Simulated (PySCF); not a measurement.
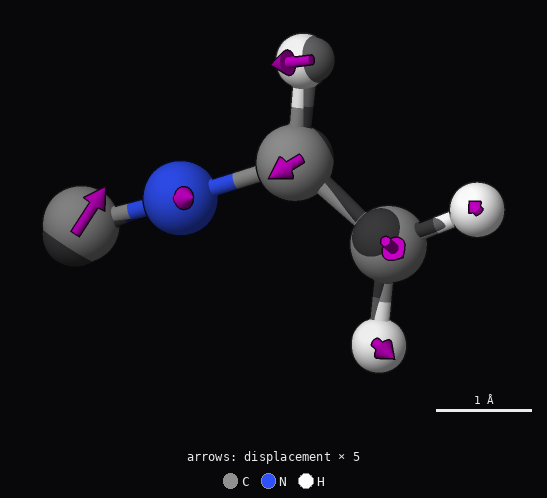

A relaxation of C3H3N. The starting structure is drawn faded, the final one solid; purple arrows show the displacements, 5 times their true length. The two geometries are superimposed by the best rigid fit.

Style: ball-and-stick. Shown at a tilt.

The start comes from MMFF94s. Its atoms were then displaced at random by about 0.03 Å.

These are results of PBE0-D3(BJ)/def2-SVP geometry optimisation, gas phase in PySCF 2.14.0, density-fitted response routines, not measurements. 

Q: What did the optimiser do to the structure, and how much energy did it gain?

A: The energy falls by 12.0 kcal/mol in 8 geometry steps. A C atom moves most after the best rigid fit: 0.12 Å. By element the largest moves are C 0.12 Å, H 0.11 Å, N 0.07 Å. Some distances before and after: C–N 1.491 → 1.372 Å, C–C 1.284 → 1.335 Å, C–N 1.215 → 1.177 Å, C–H 1.117 → 1.092 Å. Among the angles between lasting bonds that change: N–C–H 117.5° → 114.5°, H–C–H 116.0° → 118.8°, N–C–C 121.2° → 123.4°. The run took 11 s on 1 thread of Intel(R) Xeon(R) Platinum 8488C (shared host).
